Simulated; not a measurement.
# Simulated STM of Cr2N(OH)2 MXene, 2 layers, AB, part 2 of 4

Wanted: filled- and empty-state images of Cr2N(OH)2 MXene, 2 layers, AB.

Plane-wave DFT, LDA, built-in PAW (the session's first sound run).

So far. Step 2 (Relaxation): The lattice constant a goes from 2.764 to 2.948 Å.

In doubt: warnings of the run leave room for a lower electronic state, so energies may not be the lowest and differences between runs may mislead.

### 3. Band densities for the images

This step: plane-wave DFT, LDA, built-in PAW; Tersoff-Hamann images.

In the Tersoff-Hamann model the current follows the density of the states between the Fermi level and the bias, at the tip's place. That density is a faint tail, so the mesh is dense, empty bands are added and converged tightly, and narrow windows give the spectrum.

The cell differs from the one that the last finished run ended in (c 60.587 → 31.817 Å).

The input, input.yaml:

```yaml
crystal:
  lattice:
    - [2.9484866074, 0.0, 0.0]
    - [-1.4742433037, 2.5534643047, 0.0]
    - [0.0, 0.0, 31.817489875]
  atoms:
    - { symbol: H, position: [0.3333333333, 0.6666666667, 0.2671486668] }
    - { symbol: O, position: [0.3333333333, 0.6666666667, 0.2978930442], spin: 0.01 }
    - { symbol: Cr, position: [0.6666666667, 0.3333333333, 0.3344964083], spin: 1.52 }
    - { symbol: "N", position: [0.0, 0.0, 0.3646761711], spin: -0.06 }
    - { symbol: Cr, position: [0.3333333333, 0.6666666667, 0.3956404926], spin: 1.52 }
    - { symbol: O, position: [0.6666666667, 0.3333333333, 0.4313857141], spin: 0.01 }
    - { symbol: H, position: [0.6666666667, 0.3333333333, 0.4624626399] }
    - { symbol: H, position: [0.6666666667, 0.3333333333, 0.5375373277] }
    - { symbol: O, position: [0.6666666667, 0.3333333333, 0.5686142505], spin: -0.01 }
    - { symbol: Cr, position: [0.0, 0.0, 0.6043594556], spin: -1.52 }
    - { symbol: "N", position: [0.3333333333, 0.6666666667, 0.6353238477], spin: 0.06 }
    - { symbol: Cr, position: [0.6666666667, 0.3333333333, 0.6655035699], spin: -1.52 }
    - { symbol: O, position: [0.0, 0.0, 0.7021069492], spin: -0.01 }
    - { symbol: H, position: [0.0, 0.0, 0.7328513332] }
magnetization:
  spin_polarized: true
kpoints:
  mp_grid: { grid: [24, 24, 1] }
hamiltonian:
  xc: lda
scf:
  occupations: { method: fermi_dirac, width: 0.05 }
  convergence: { dr2_threshold: 1.0e-09 }
  n_extra_bands: 22
efield:
  axis: 3
  dipole_correction: true
  ramp_position: 0.97
  ramp_width: 0.06
output:
  band_densities:
    - { e_range: [-0.8, 0] }
    - { e_range: [-2.0, 0] }
    - { e_range: [-3.0, 0] }
    - { e_range: [0, 0.8] }
    - { e_range: [0, 2.0] }
    - { e_range: [0, 3.0] }
    - { e_range: [-3.0, -2.8] }
    - { e_range: [-2.8, -2.6] }
    - { e_range: [-2.6, -2.4] }
    - { e_range: [-2.4, -2.2] }
    - { e_range: [-2.2, -2.0] }
    - { e_range: [-2.0, -1.8] }
    - { e_range: [-1.8, -1.6] }
    - { e_range: [-1.6, -1.4] }
    - { e_range: [-1.4, -1.2] }
    - { e_range: [-1.2, -1.0] }
    - { e_range: [-1.0, -0.8] }
    - { e_range: [-0.8, -0.6] }
    - { e_range: [-0.6, -0.4] }
    - { e_range: [-0.4, -0.2] }
    - { e_range: [-0.2, 0.0] }
    - { e_range: [0.0, 0.2] }
    - { e_range: [0.2, 0.4] }
    - { e_range: [0.4, 0.6] }
    - { e_range: [0.6, 0.8] }
    - { e_range: [0.8, 1.0] }
    - { e_range: [1.0, 1.2] }
    - { e_range: [1.2, 1.4] }
    - { e_range: [1.4, 1.6] }
    - { e_range: [1.6, 1.8] }
    - { e_range: [1.8, 2.0] }
    - { e_range: [2.0, 2.2] }
    - { e_range: [2.2, 2.4] }
    - { e_range: [2.4, 2.6] }
    - { e_range: [2.6, 2.8] }
    - { e_range: [2.8, 3.0] }
  band_residual_tolerance: 0.0001
  dos: { projected: true, e_range: [-5, 4] }
  write_potential: true
  write_density: true
  volumetric_format: npy
basis:
  ecutwfc: "600 eV"
```

Started as:

```bash
$ dft run input.yaml --threads 4 --pin off --max-ram 6144MiB --backend cpu --events-out ev --progress --plain --runs-dir out
```

Numbers of over 12 decimals in the logs are rounded to 6 here.

What it wrote:

```text
[...]
Crystal: 14 atoms, lattice volume = 239.549 Å³
Basis set: ecut = 600 eV, 7909 PW (Γ)
Bands: 69, of which v1, the nominal top of the filled ones, is band 47 counted from 1 (46 counted from 0)
Symmetry: 6 space group operations
k-points: 61 of 576 (time reversal used)
[...]
Starting moments: Σ|m| = 6.24 μB on 10 of 14 sites
[...]
SCF iter   1: F=—  HF=-16309.305800 eV  |F-HF|=—  |Δ(HF+E_count)|=         —  Δρ=7.06e-2 (↑7.06e-2 ↓7.06e-2)  dr2=3.04e1  dr2_m=4.58e0  M=0.002 μB ∫|m|=1.904 μB  β_m=0.30  ethr=3.10e-3  p=-0.000 e·Å  D=-7.08e-13 V/Å  ΔV_dip=0.00 eV  dr2_dipole=3.18e-6  V_vac-E_F(+/−)=4.12/4.12 eV  ⟨swp⟩=8.1  Hψ=37548  notcnv=0  defer=506
[...]
efield: sawtooth ramp at fractional position 0.9700 (set: `efield.ramp_position`, or a place that a band, a saddle search or an elastic batch's reference lends), width 0.0600; the density the first Hamiltonian is built on has a dipole p = -0.000 e·Å; the dipole correction subtracts the counter field D = -7.08e-13 V/Å, which shifts the + side's vacuum level by +0.00 eV against the − side's; the planar-averaged density in the ramp window peaks in size at 9.5e-7 e/Å³
[...]
SCF iter   2: F=—  HF=-16314.974998 eV  |F-HF|=—  |Δ(HF+E_count)|=    5.67e0  Δρ=3.01e-2 (↑3.01e-2 ↓3.01e-2)  dr2=9.43e0  dr2_m=8.58e-2  M=-0.000 μB ∫|m|=4.283 μB  β_m=0.38  ethr=3.10e-3  p=-0.000 e·Å  D=-3.07e-6 V/Å  ΔV_dip=0.00 eV  dr2_dipole=4.24e-7  V_vac-E_F(+/−)=3.93/3.93 eV  ⟨swp⟩=3.0  Hψ=18217  notcnv=0  defer=770
density mixer auto → msr1: a metal under ldos (density of states about μ 2.36 of a free-electron gas's, 22 screened modes)
SCF iter   3: F=—  HF=-16323.109336 eV  |F-HF|=—  |Δ(HF+E_count)|=    8.13e0  Δρ=2.30e-2 (↑2.30e-2 ↓2.29e-2)  dr2=1.43e0  dr2_m=8.77e-1  M=0.000 μB ∫|m|=6.105 μB  β_m=0.68  ethr=3.10e-3  p=-0.000 e·Å  D=-1.52e-6 V/Å  ΔV_dip=0.00 eV  dr2_dipole=1.14e-4  V_vac-E_F(+/−)=3.36/3.36 eV  ⟨swp⟩=3.5  Hψ=18652  notcnv=0  defer=758
[...]
SCF iter  26: F=-16325.597857 eV  HF=-16325.597857 eV  |F-HF|=1.47e-10  |Δ(HF+E_count)|=  8.55e-11  Δρ=7.55e-9 (↑6.58e-9 ↓7.55e-9)  dr2=4.74e-13  dr2_m=9.92e-15  M=-0.000 μB ∫|m|=7.534 μB  ethr=1.00e-12  p=0.000 e·Å  D=5.76e-8 V/Å  ΔV_dip=-0.00 eV  dr2_dipole=4.95e-14  V_vac-E_F(+/−)=2.41/2.41 eV  ⟨swp⟩=1.0  Hψ=17362  notcnv=0
SCF 1 converged in 26 iterations: F = -16325.597857 eV  dr2 = 4.74e-13
[...]
SCF iter   1: F=—  HF=-16325.597857 eV  |F-HF|=—  |Δ(HF+E_count)|=         —  Δρ=7.50e-9 (↑6.51e-9 ↓7.50e-9)  dr2=4.78e-13  dr2_m=8.67e-15  M=-0.000 μB ∫|m|=7.534 μB  ethr=1.00e-12  p=0.000 e·Å  D=5.76e-8 V/Å  ΔV_dip=-0.00 eV  dr2_dipole=4.96e-14  V_vac-E_F(+/−)=2.41/2.41 eV  ⟨swp⟩=1.0  Hψ=31959  notcnv=0
efield: sawtooth ramp at fractional position 0.9700 (kept from the solve that this one continues, or follows in the run), width 0.0600; the density the first Hamiltonian is built on has a dipole p = 0.000 e·Å; the dipole correction subtracts the counter field D = 5.76e-8 V/Å, which shifts the + side's vacuum level by -0.00 eV against the − side's; the planar-averaged density in the ramp window peaks in size at 2.4e-6 e/Å³
[...]
SCF iter   2: F=—  HF=-16325.597857 eV  |F-HF|=—  |Δ(HF+E_count)|=  1.82e-12  Δρ=3.32e-7 (↑3.23e-7 ↓3.32e-7)  dr2=1.50e-8  dr2_m=5.32e-11  M=0.000 μB ∫|m|=7.534 μB  β_m=0.30  ethr=1.00e-12  p=-0.000 e·Å  D=-2.16e-7 V/Å  ΔV_dip=0.00 eV  dr2_dipole=7.77e-9  V_vac-E_F(+/−)=2.41/2.41 eV  ⟨swp⟩=3.0  Hψ=13260  notcnv=0
[...]
SCF iter   4: F=-16325.597857 eV  HF=-16325.597857 eV  |F-HF|=1.46e-11  |Δ(HF+E_count)|=  6.00e-11  Δρ=6.02e-8 (↑6.02e-8 ↓5.88e-8)  dr2=2.08e-12  dr2_m=7.72e-12  M=0.000 μB ∫|m|=7.534 μB  ethr=1.00e-12  p=0.000 e·Å  D=5.36e-8 V/Å  ΔV_dip=-0.00 eV  dr2_dipole=6.22e-13  V_vac-E_F(+/−)=2.41/2.41 eV  ⟨swp⟩=1.0  Hψ=16223  notcnv=0
SCF 2 converged in 4 iterations: F = -16325.597857 eV  dr2 = 2.08e-12
WARN: the run takes no state from an SCF towards the filling of the open d shells in which the orbitals that avoid the neighbouring atoms hold both spins ahead of the others, with the run's symmetry operations kept: the memory left no room for the minimisation of its SCF, so that no field was tried
WARN: an SCF from ferrimagnetic starting moments (0.00, 0.01, -1.77, -0.06, 1.75, 0.01, 0.00, 0.00, -0.01, 1.75, 0.06, -1.77, -0.01, 0.00 Bohr magnetons, atom by atom) was not made, by what the run has read of turns of its moments that order reads lower: the deck asks for what bars it, or types moments that do (magnetization.spin_polarized, in the input reference, names some of the keys), or the run goes by scf.lower_state_search: light, the default, which as a rule tries one only behind a close that has lost an order of both signs, or on which an open d or half-filled 4f shell of a PAW file has lost a moment that was set nearer to Hund's than to what is left; [rest of the remark cut]
[...]
SCF converged after 26 iterations
Magnetization: -0.0000 μB (47.0000 up, 47.0000 down)
Absolute magnetization: 7.5347 μB (∫|ρ↑−ρ↓|, with the PAW one-centre terms)
[...]
Per-site moments (μB) at R_I (Å): [(0.00326192, 0.403511), (0.010474, 0.403511), (1.493999, 0.806216), (-0.063852, 0.806216), (1.490557, 0.811325), (0.00536724, 0.407876), (0.00302575, 0.407876), (-0.00302576, 0.407876), (-0.00536718, 0.407876), (-1.490560, 0.811325), (0.063852, 0.806216), (-1.494000, 0.806216), (-0.010474, 0.403511), (-0.00326191, 0.403511)]
Free energy (F): -16325.597857 eV
[...]
Internal energy: -16325.527255 eV  (E = F + TS)
E sigma→0 (E₀):  -16325.562556 eV
Entropy (-TS):   -0.070603 eV (-5.043 meV/atom)
Fermi energy:    4.421497 eV
Dipole field:    D = -0.000000 V/Å  (p = -0.000000 e·Å, saw-weighted, corrected)
Work function:   Φ+ = 2.4088 eV   Φ− = 2.4087 eV
Levels:          The Fermi level and band energies are counted from a zero that moves with the ramp; work functions are not
[...]
--- Band table (eV; the first three rows and the last of 122) ---
  k-point 0 ↑: bands = [... 43 lower, 3.3638, 3.3638, 3.9664, 4.0393, 4.0393, 4.2114, 4.4632, 4.5153, ... 18 higher]
  k-point 1 ↑: bands = [... 43 lower, 3.3614, 3.4090, 3.9795, 4.0392, 4.0541, 4.2291, 4.4304, 4.4792, ... 18 higher]
  k-point 2 ↑: bands = [... 43 lower, 3.3340, 3.5335, 3.9754, 4.0439, 4.0997, 4.2731, 4.4575, 4.4941, ... 18 higher]
  k-point 60 ↓: bands = [... 43 lower, 4.1413, 4.1822, 4.2065, 4.2268, 4.4333, 5.0214, 5.8284, 5.8608, ... 18 higher]
--- Band densities, each state counted as filled ---
  window                                       electrons  max residual (eV)  cut levels
  e_range: [-0.8, 0]                 3.463542 + 3.463542             2.7e-6           0
  e_range: [-2, 0]                   5.817708 + 5.817708             3.4e-6           0
  e_range: [-3, 0]                   6.805556 + 6.805556             3.4e-6           0
  e_range: [0, 0.8]                  2.979167 + 2.979167             1.6e-5           0
  e_range: [0, 2]                    8.932292 + 8.932292             4.3e-5           0
  e_range: [0, 3]                  12.041667 + 12.041667             4.8e-5           0
  e_range: [-3, -2.8]                0.093750 + 0.093750             1.3e-7           0
  e_range: [-2.8, -2.6]              0.166667 + 0.166667             1.7e-7           0
  e_range: [-2.6, -2.4]              0.222222 + 0.222222             1.8e-7           0
  e_range: [-2.4, -2.2]              0.234375 + 0.234375             3.1e-7           0
  e_range: [-2.2, -2]                0.270833 + 0.270833             9.1e-7           0
  e_range: [-2, -1.8]                0.322917 + 0.322917             8.3e-7           0
  e_range: [-1.8, -1.6]              0.267361 + 0.267361             8.7e-7           0
  e_range: [-1.6, -1.4]              0.366319 + 0.366319             9.5e-7           0
  e_range: [-1.4, -1.2]              0.420139 + 0.420139             2.9e-6           0
  e_range: [-1.2, -1]                0.503472 + 0.503472             2.5e-6           0
  e_range: [-1, -0.8]                0.473958 + 0.473958             3.4e-6           0
  e_range: [-0.8, -0.6]              0.526042 + 0.526042             2.7e-6           0
  e_range: [-0.6, -0.4]              0.345486 + 0.345486             1.2e-6           0
  e_range: [-0.4, -0.2]              1.218750 + 1.218750             2.5e-6           0
  e_range: [-0.2, 0]                 1.373264 + 1.373264             2.1e-6           0
  e_range: [0, 0.2]                  0.668403 + 0.668403             5.1e-6           0
  e_range: [0.2, 0.4]                0.713542 + 0.713542             8.2e-6           0
  e_range: [0.4, 0.6]                0.888889 + 0.888889             1.6e-5           0
  e_range: [0.6, 0.8]                0.708333 + 0.708333             1.3e-5           0
  e_range: [0.8, 1]                  0.723958 + 0.723958             2.2e-5           0
  e_range: [1, 1.2]                  0.534722 + 0.534722             1.1e-5           0
  e_range: [1.2, 1.4]                1.333333 + 1.333333             1.0e-5           0
  e_range: [1.4, 1.6]                1.663194 + 1.663194             2.4e-5           0
  e_range: [1.6, 1.8]                0.817708 + 0.817708             1.3e-5           0
  e_range: [1.8, 2]                  0.880208 + 0.880208             4.3e-5           0
  e_range: [2, 2.2]                  0.791667 + 0.791667             4.8e-5           0
  e_range: [2.2, 2.4]                0.526042 + 0.526042             3.3e-5           0
  e_range: [2.4, 2.6]                0.578125 + 0.578125             2.8e-5           0
  e_range: [2.6, 2.8]                0.659722 + 0.659722             3.4e-5           0
  e_range: [2.8, 3]                  0.553819 + 0.553819             3.3e-5           0
```

Elapsed: 5 min, on 4 threads of Arm Neoverse V2, shared host; peak memory 3.5 GiB.

The column dr2 measures how far the density is from self-consistency, as an energy; F and HF (Harris–Foulkes) agree once it is small.

Numbers from this step:

* energy at zero smearing: -16325.5626 eV
* work function, upper face: 2.409 eV
* dipole along the normal: -2.86e-7 e·Å
* decay constant at -0.8 V: 0.7286 Å⁻¹
* decay constant at -2 V: 0.7349 Å⁻¹
* decay constant at -3 V: 0.7358 Å⁻¹
* decay constant at +0.8 V: 0.6565 Å⁻¹

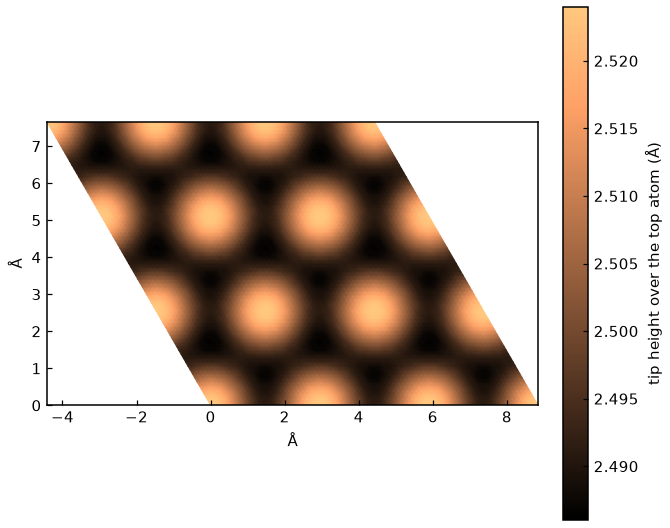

Tip height over the top atom over a1 and a2. Constant current at the density 4.316e-03 e/Å^3, sample bias +0.8 V. The cell is repeated, with its origin at the lower left corner.

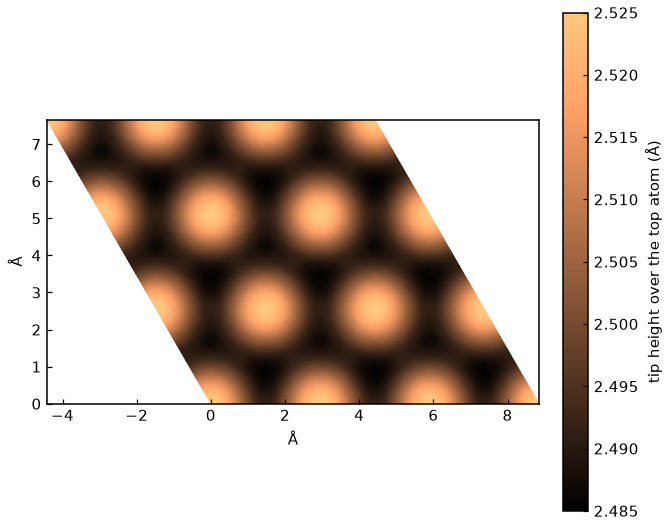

Tip height over the top atom over a1 and a2. Constant current at the density 9.962e-04 e/Å^3, sample bias -0.8 V. The cell is repeated, with its origin at the lower left corner.

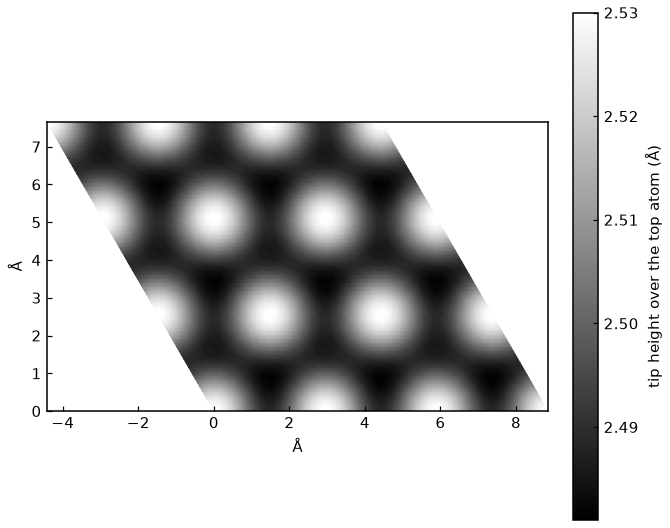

Tip height over the top atom over a1 and a2. Constant current at the density 6.636e-04 e/Å^3, sample bias -2 V, tip polarisation 0.4 along the up spin. The cell is repeated, with its origin at the lower left corner.

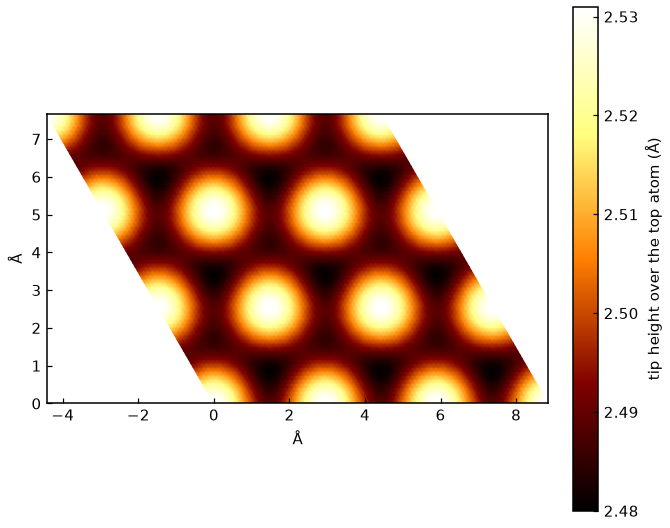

Tip height over the top atom over a1 and a2. Constant current at the density 6.687e-04 e/Å^3, sample bias -3 V, tip polarisation 0.4 along the up spin. The cell is repeated, with its origin at the lower left corner.

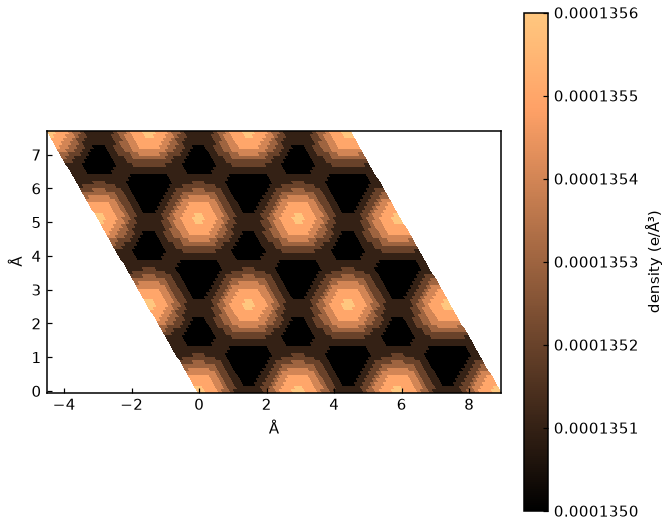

Density over a1 and a2. Constant height 4 Å over the top atom, sample bias -2 V. The cell is repeated, with its origin at the lower left corner.

The local density of states 4 A over the top atom by energy, zero at the Fermi level; values in e/(Å³ eV):

```
energy (eV)  mean over the cell  over H (atom 14)  over O (atom 13)  over Cr (atom 12)
      -2.90              7.8e-8            8.2e-8            8.2e-8             7.4e-8
      -2.30              3.5e-7            3.6e-7            3.6e-7             3.3e-7
      -1.90              3.3e-7            3.5e-7            3.5e-7             3.2e-7
      -1.30              5.5e-6            5.5e-6            5.5e-6             5.4e-6
      -0.70              1.0e-6            1.1e-6            1.1e-6             1.0e-6
      -0.30              4.8e-5            4.8e-5            4.8e-5             4.8e-5
      -0.10              5.4e-4            5.4e-4            5.4e-4             5.4e-4
       0.30              9.6e-4            9.6e-4            9.6e-4             9.6e-4
       0.70              9.8e-4            9.8e-4            9.8e-4             9.8e-4
       1.30             0.00117           0.00117           0.00117            0.00117
       1.90             0.00108           0.00109           0.00109            0.00108
       2.30             0.00701           0.00702           0.00702            0.00701
       2.90             0.00990           0.00991           0.00991            0.00990
```

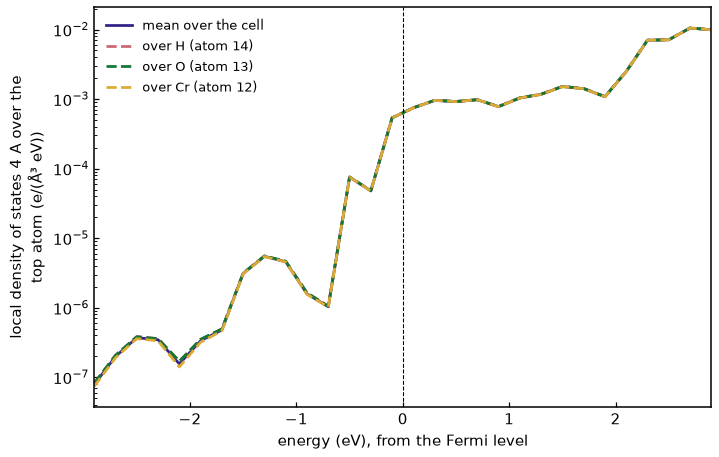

Local density of states 4 A over the top atom against energy.

Spin polarisation of the vacuum states at 4 A against energy, zero at the Fermi level:

```
energy (eV)  mean over the cell  over H (atom 14)  over O (atom 13)  over Cr (atom 12)
      -2.90              -1.000            -1.000            -1.000             -1.000
      -2.30              -0.944            -0.923            -0.923             -0.978
      -1.90              -0.305            -0.278            -0.278             -0.346
      -1.30              -0.448            -0.445            -0.445             -0.453
      -0.70               0.334             0.314             0.314              0.340
      -0.30              -0.963            -0.963            -0.963             -0.963
      -0.10              -0.980            -0.980            -0.980             -0.981
       0.30               0.198             0.198             0.198              0.198
       0.70              -0.109            -0.109            -0.109             -0.110
       1.30             -0.0977           -0.0978           -0.0978            -0.0980
       1.90               0.185             0.182             0.182              0.186
       2.30              -0.132            -0.132            -0.132             -0.133
       2.90              0.0787            0.0787            0.0787             0.0787
```

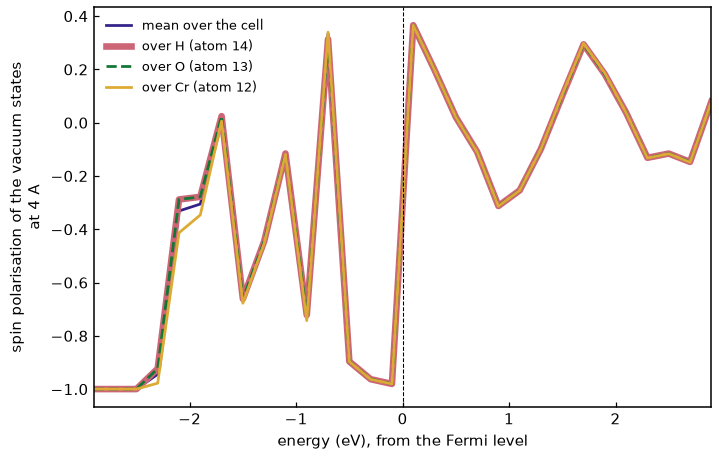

Spin polarisation of the vacuum states at 4 A, plotted against energy.

(Continued in part 3 of 4.)

[Logs are printed without paths, hosts, clocks, repeated set-up lines and the standing remarks that a program may print on its own settings, such as how far it seeks lower states.]

[Hosts, paths, dates, database ids (printed as entryN), source tags and the programs' standing remarks are cut or masked in the printed files.]
